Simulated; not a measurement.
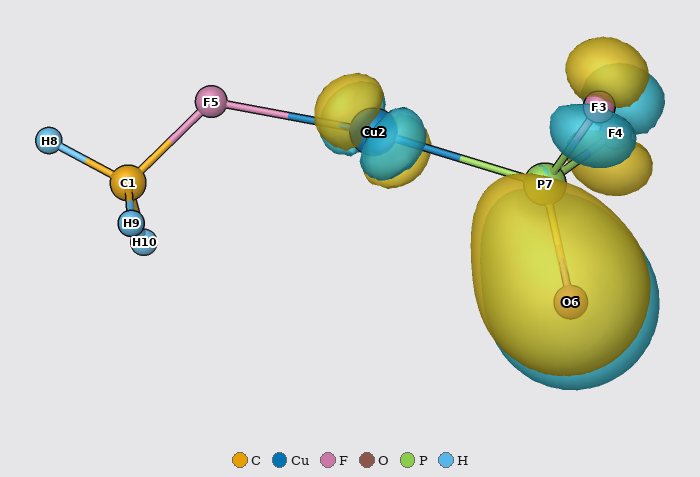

The picture shows: CH3CuF3OP. The HOMO−1 at ±0.1 Å⁻³ᐟ² (yellow and cyan are the two phases), seen across its widest extent.

Geometry: PBE0-D4/def2-SVP.

Computed with an electronic-structure code, isolated molecule in a Gaussian basis; Kohn-Sham density functional theory, functional PBE0.

```yaml
atoms:
  - { symbol: C, position_ang: [0.3947, -2.0465, 1.4400] }
  - { symbol: Cu, position_ang: [0.2015, 0.6535, 0.0612] }
  - { symbol: F, position_ang: [0.7670, 2.7268, -2.1456] }
  - { symbol: F, position_ang: [-1.2220, 3.2070, -0.9091] }
  - { symbol: F, position_ang: [0.7452, -0.6836, 1.4582] }
  - { symbol: O, position_ang: [-1.3213, 1.3394, -2.6551] }
  - { symbol: P, position_ang: [-0.5053, 1.9217, -1.5684] }
  - { symbol: H, position_ang: [0.8402, -2.5057, 2.3308] }
  - { symbol: H, position_ang: [0.8001, -2.4928, 0.5227] }
  - { symbol: H, position_ang: [-0.7002, -2.1197, 1.4652] }
```

Question: Describe this orbital and give its energy.

Answer: By Hirshfeld shares it lies mainly on O6 (about 70 %), P7 (about 15 %) and Cu2 (about 10 %); largely a lone pair of O6. Its energy is −8.44 eV.

Timing: the run behind this (10 atoms in its input) needed 14 s of wall time on 2 threads of AMD EPYC 7R43 (Zen 3). Launch command: `dft run input.yaml --threads 2 --pin off --max-ram 6090MiB --events-out events.jsonl --progress --plain --runs-dir runs`. The host was shared, so the time is rough. The program was a development build.
